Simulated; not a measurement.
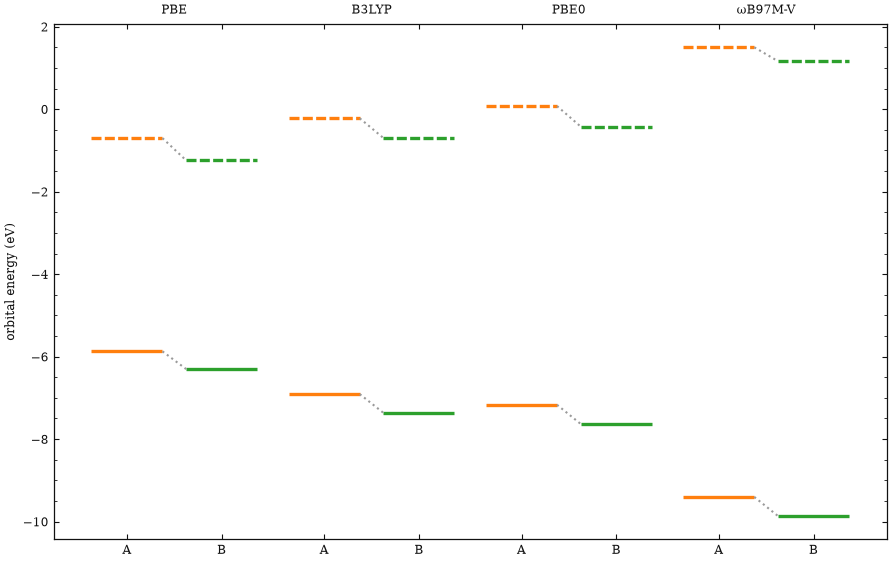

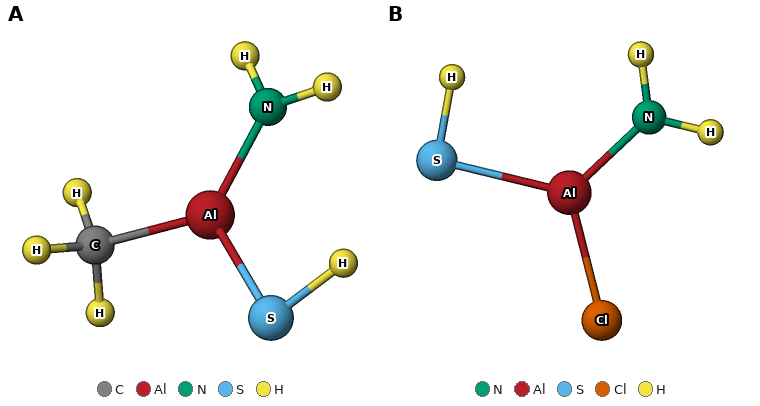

One change: A, CH₆AlNS (SMILES [CH3][Al]([NH2])[SH]), becomes B, AlNH₃SCl (SMILES [NH2][Al]([SH])[Cl]). CH₃ on Al is replaced by Cl. HOMO (solid) and LUMO (dashed) computed in def2-TZVPP at PBE0-D4/def2-TZVP geometries, both minima by their frequencies, gas phase. Empty levels above zero depend strongly on the basis.

Question: What does the change do to HOMO and LUMO?

Answer: PBE: the HOMO falls by 0.43 eV, the LUMO falls by 0.54 eV, and the separation goes from 5.17 to 5.06 eV. B3LYP: the HOMO falls by 0.45 eV, the LUMO falls by 0.48 eV, and the separation goes from 6.69 to 6.66 eV. PBE0: the HOMO falls by 0.46 eV, the LUMO falls by 0.50 eV, and the separation goes from 7.24 to 7.21 eV. ωB97M-V: the HOMO falls by 0.46 eV, the LUMO falls by 0.34 eV, and the separation goes from 10.90 to 11.03 eV.

Question: Do the functionals agree on the effect?

Answer: They agree on the direction for both levels; the HOMO shift lies between −0.46 and −0.43 eV and the LUMO shift between −0.54 and −0.34 eV, while the separations themselves differ by up to 6.0 eV between functionals.
